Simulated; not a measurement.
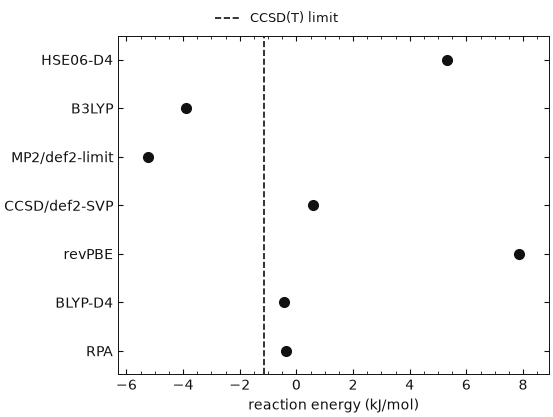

Electronic reaction energy of CH₆BNSi (CN1B[SiH2]1) → CH₆BNSi ([SiH3]N1BC1) (SMILES in brackets) at several levels (functionals in def2-TZVPP unless a basis is named), isolated molecules at PBE0-D4 triple-zeta geometries, minima by their frequencies, no zero-point or thermal terms. The line is frozen-core CCSD(T) at the basis limit (MP2 extrapolated from triple and quadruple zeta, plus CCSD(T) less MP2 in a smaller set). RPA holds a correlation term that converges slowly with the basis, so part of the distance to the limit is basis error. No dispersion term is added to B3LYP and revPBE. The distance of CCSD/def2-SVP to the limit includes basis error.

**What range do the values span, the line included?**

From −5.2 kJ/mol (MP2/def2-limit) to 7.9 kJ/mol (revPBE).

**What do zero-point energy and temperature add?**

Zero-point change −8.8 kJ/mol; at 298.15 K and 1 bar the CCSD(T) limit plus thermal terms gives an enthalpy of reaction of −9.3 and a free energy of −11.6 kJ/mol (harmonic PBE0-D4 modes, ideal gas).
